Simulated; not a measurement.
## Electronic structure of CH10N2Si2 in real space

Input file:

```
crystal:
  periodic: [false, false, false]
  atoms:
    - { symbol: "N", position_ang: [-1.1366, 1.7835, 1.8273] }
    - { symbol: C, position_ang: [-0.9271, 0.9704, 0.6522] }
    - { symbol: Si, position_ang: [0.4085, -0.2513, 0.9858] }
    - { symbol: Si, position_ang: [0.7651, -1.5747, -0.8839] }
    - { symbol: "N", position_ang: [1.0484, -0.743, -2.3317] }
    - { symbol: H, position_ang: [-0.3677, 2.4236, 2.0131] }
    - { symbol: H, position_ang: [-1.9122, 2.4819, 1.6] }
    - { symbol: H, position_ang: [-0.6232, 1.6219, -0.2091] }
    - { symbol: H, position_ang: [-1.8418, 0.4572, 0.4425] }
    - { symbol: H, position_ang: [0.1148, -1.1083, 2.199] }
    - { symbol: H, position_ang: [1.6981, 0.4773, 1.323] }
    - { symbol: H, position_ang: [1.8074, -2.5563, -0.6948] }
    - { symbol: H, position_ang: [-0.6065, -2.2929, -1.1995] }
    - { symbol: H, position_ang: [1.3584, -1.3841, -2.9946] }
    - { symbol: H, position_ang: [0.1924, -0.356, -2.7001] }
basis:
  gaussian: { orbitals: def2-SVP }
hamiltonian:
  xc: pbe
  dispersion: d4
relax:
  f_tol: 0.02
  max_steps: 50
output:
  orbitals: {}
```

Command:

```sh
dft run input.yaml --threads 2 --pin off --max-ram 3072MiB --backend cpu --events-out ev --progress --plain --runs-dir out
```

The fields are those of the relaxed geometry.

Computed with an electronic-structure code, RKS PBE-D4/def2-SVP.

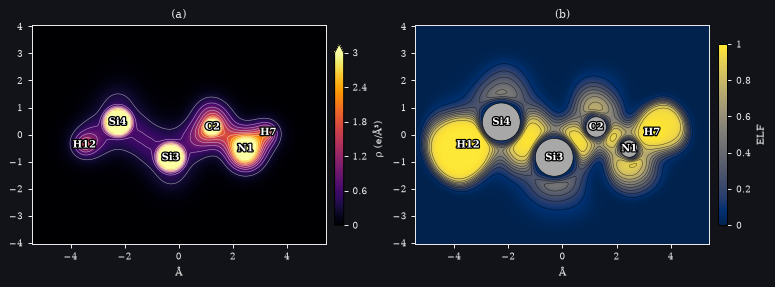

Figure 1. (a) total electron density; (b) ELF on the plane of atoms C2, Si3 and Si4. Grey discs cover the atomic cores in the ELF map.

> Read the bonding off the picture.

The plane passes through N, C, Si and H nuclei.
C–N (1.46 Å): ρ at the midpoint is about 1.9 e/Å³; the ELF peaks at about 0.90 between the atoms: a shared electron pair.
C–Si (1.91 Å): ρ at the midpoint is about 0.9 e/Å³; the ELF peaks at about 0.95 between the atoms (a shared electron pair).
Si–Si (2.35 Å): the density is about 0.63 e/Å³ at the midpoint; the ELF peaks at about 1 between the atoms; a shared electron pair.
N–H (1.03 Å): ρ is about 2.7 e/Å³ halfway; the ELF climbs to about 1 towards the hydrogen, as it does in any bond to H (a covalent bond by its length).
Si–H (1.51 Å): the density is about 0.74 e/Å³ at the midpoint; the ELF climbs to about 1 towards the hydrogen.
The ELF also peaks beside N1, away from the bonds: lone-pair regions.

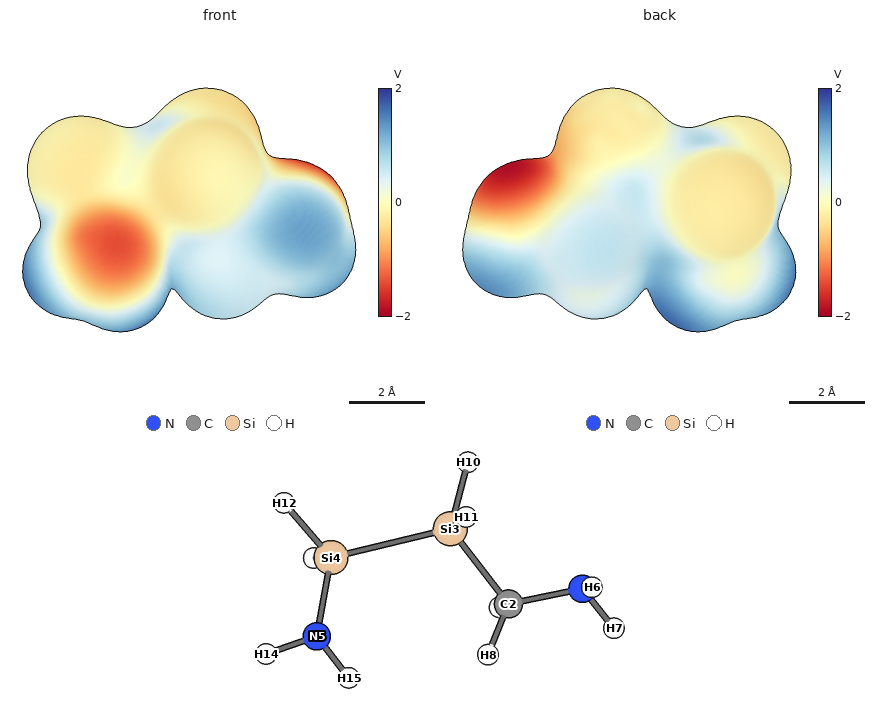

Figure 2. The molecular electrostatic potential painted on the density surface at 0.002 e/bohr³, seen from the front and from behind; the colour scale runs from red (negative) to blue (positive). The bare structure is drawn below in the same view.

> Which sites attract a positive test charge, and which a negative one?

A positive charge is drawn to the negative regions and a negative charge to the positive ones. The most negative region (about −1.8 V) lies over N1, the most positive (about +1.6 V) over H14 and H15. N1 is a likely acceptor of a hydrogen bond.

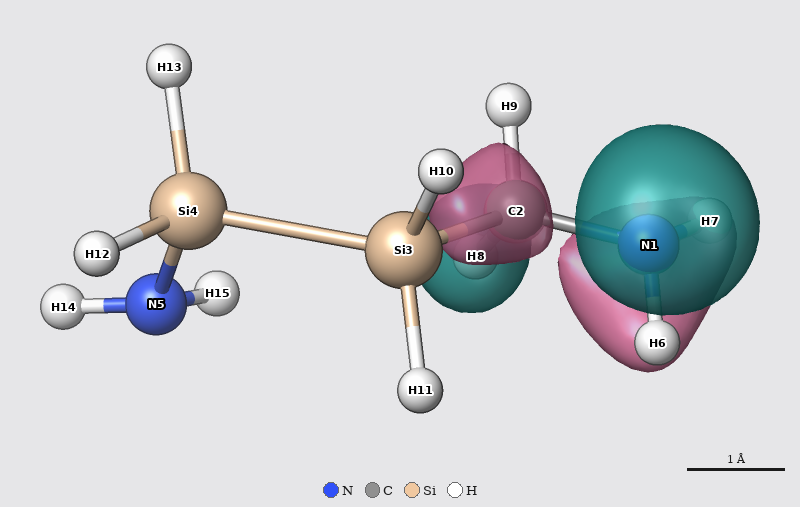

Figure 3. The HOMO at ±0.15 Å⁻³ᐟ² (teal and pink are the two phases), seen from one side.

> Describe this orbital and give its energy.

It lies mainly on N1 (about 65 %), C2 (about 10 %) and H8 (about 5 %). Its energy is −5.15 eV.

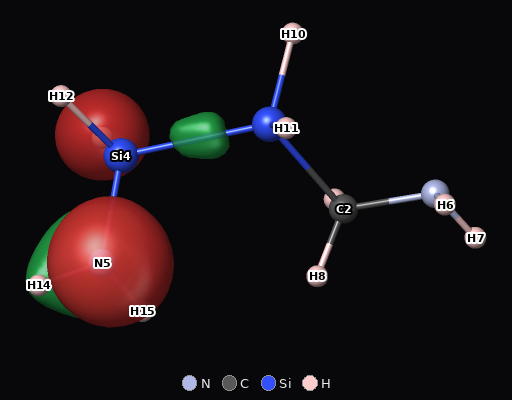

Figure 4. The HOMO−1 at ±0.15 Å⁻³ᐟ² (green and red are the two phases), seen across its widest extent.

> What is the character of this orbital?

It lies mainly on N5 (about 60 %), Si4 (about 15 %) and H13 (about 10 %). Its energy is −5.67 eV.

The PBE-D4/def2-SVP relaxation behind this (15 atoms in its input) took 26 s of wall time on 2 threads of AMD EPYC 7R43 (Zen 3), with a peak memory of 0.19 GiB. The host was shared, and the program was a development build.
